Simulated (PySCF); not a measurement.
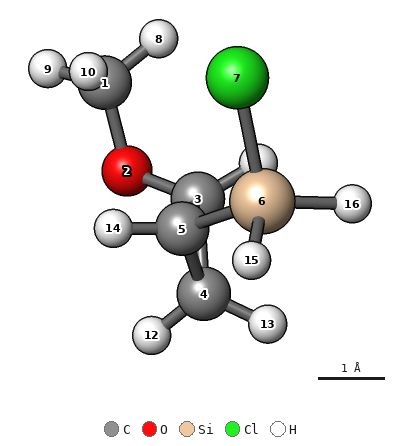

*The input geometry (ball-and-stick view, seen at a tilt; atoms are numbered from 1 in the order of the input).*

**NMR shielding calculation of C4H9ClOSi**

The run: NMR shielding calculation of C4H9ClOSi, SMILES CO[C@@H]1C[C@H]1[SiH2]Cl. Method and program: GIAO PBE0/IGLO-II NMR shielding, non-relativistic, gas phase (PySCF 2.14.0).

Some settings of this run were made unusual or wrong on purpose. The geometry comes from this level: GFN2-xTB. Figures and captions count atoms from 1; the log counts them from 0 in places.

**Input file**
```
{"job": {"kind": "nmr", "xc": "PBE0", "basis": "IGLO-II", "pop": false, "scf": {"conv": 0.001, "max_cycle": 52}}, "charge": 0, "multiplicity": 1}
C      2.158874     0.993043    -0.234748
O      1.728223    -0.342634    -0.367659
C      0.589278    -0.617084     0.376691
C     -0.310598    -1.701284    -0.100456
C     -0.766546    -0.266786    -0.198363
Si    -2.129489     0.414028     0.898740
Cl    -1.807919     2.392720     1.134200
H      2.437553     1.215334     0.802261
H      3.029261     1.103879    -0.877868
H      1.378277     1.696846    -0.545446
H      0.728974    -0.493761     1.451222
H     -0.032566    -2.202424    -1.014352
H     -0.769453    -2.343561     0.635095
H     -0.716172     0.138132    -1.203942
H     -3.436901     0.233416     0.272179
H     -2.088395    -0.210919     2.219343
```

The first line tells a small driver script what to run in PySCF; the rest is the geometry in Å.

Machine: 1 CPU thread, shared host.

Run as:
```bash
OMP_NUM_THREADS=1 python <driver script> task.json out
```

**Log**
```
final grid: 128064 points
cycle   1  E = -982.1655092139  dE =  8.464e-01  |g| = 6.113e-01  |ddm| = 3.053e+00
cycle   2  E = -982.1082299208  dE =  5.728e-02  |g| = 8.222e-01  |ddm| = 1.276e+00
cycle   3  E = -982.2324353929  dE = -1.242e-01  |g| = 1.073e-01  |ddm| = 8.660e-01
cycle   4  E = -982.2339841414  dE = -1.549e-03  |g| = 4.868e-02  |ddm| = 1.037e-01
cycle   5  E = -982.2344682473  dE = -4.841e-04  |g| = 7.821e-03  |ddm| = 3.957e-02
converged SCF energy = -982.2344682473

GIAO shielding tensors (ppm)
atom      isotropic    diamagn.    paramagn.     s11        s22        s33       span
  0 C      128.289     243.211    -114.921     98.423    101.584    184.860     86.437
  1 O      292.230     389.208     -96.978    239.143    284.340    353.208    114.065
  2 C      127.364     245.612    -118.248     77.979    102.495    201.618    123.639
  3 C      177.981     254.752     -76.772    154.133    174.673    205.136     51.003
  4 C      179.812     252.964     -73.152    146.077    173.457    219.901     73.823
  5 Si     366.055     880.062    -514.007    319.133    370.044    408.986     89.853
  6 Cl     989.482    1149.300    -159.818    935.649    988.807   1043.991    108.342
  7 H       28.663      29.941      -1.278     25.286     26.278     34.425      9.139
  8 H       28.430      29.427      -0.998     24.276     25.933     35.080     10.804
  9 H       28.653      30.987      -2.334     24.789     28.025     33.145      8.356
 10 H       28.979      32.074      -3.095     23.871     28.776     34.290     10.419
 11 H       31.079      32.032      -0.953     25.724     27.835     39.677     13.952
 12 H       31.692      32.205      -0.513     25.844     28.343     40.889     15.045
 13 H       31.837      32.852      -1.015     26.776     29.376     39.358     12.583
 14 H       26.413      27.985      -1.572     21.852     25.261     32.126     10.274
 15 H       27.261      29.163      -1.901     23.115     26.434     32.235      9.120
```

**What the run reported**

| quantity | value |
| --- | --- |
| outcome | converged |
| total energy | −982.234468 hartree |
| HOMO | −7.33 eV |
| LUMO | 0.62 eV |
| dipole moment | 0.46 D |
| isotropic shielding, C | 127.4 to 179.8 ppm |
| isotropic shielding, O | 292.2 ppm |
| isotropic shielding, Si | 366.1 ppm |
| isotropic shielding, Cl | 989.5 ppm |
| isotropic shielding, H | 26.4 to 31.8 ppm |
| wall time | 25 s |
| peak memory | 0.93 GiB |

**Diagnosis**

Some settings of this run were drawn to be unusual or wrong. It converged; results that depend on the unusual settings are not reference values.

Hardware: one thread of Arm Neoverse V2. The machine was shared with other jobs.
